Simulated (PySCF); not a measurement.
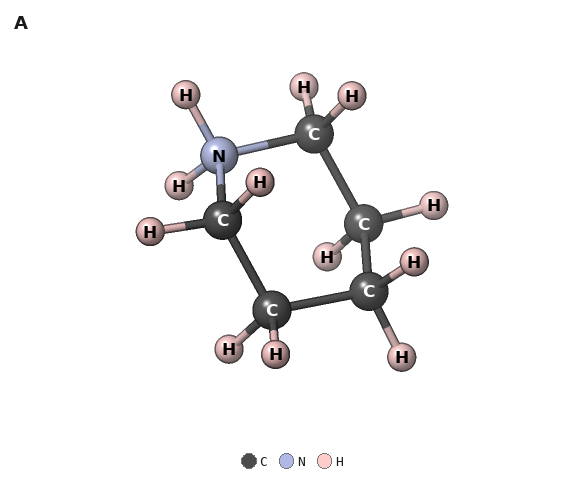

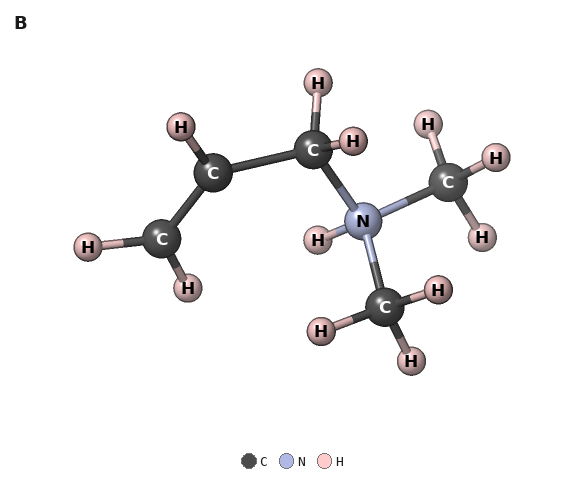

2 stationary structures of one formula. The species has charge +1 and is a spin singlet. Geometries: PBE0-D3(BJ)/def2-SVP. Electronic energies: PBE0-D3(BJ)/def2-SVP (PySCF 2.14.0), without zero-point energy. No frequency run is at hand to confirm each as a minimum. Each is one conformer, not always the lowest.

Which structure is the most stable?

A is lowest; B lies 34.9 kcal/mol above it. A is `C1CC[NH2+]CC1`, B is `C=CC[NH+](C)C`.

Time and hardware: of two timed runs behind this (PBE0-D3(BJ)/def2-SVP geometry optimisation; inputs of 18 atoms), the shorter took 75 s of wall time and the longer 87 s, on one thread (processor not recorded).
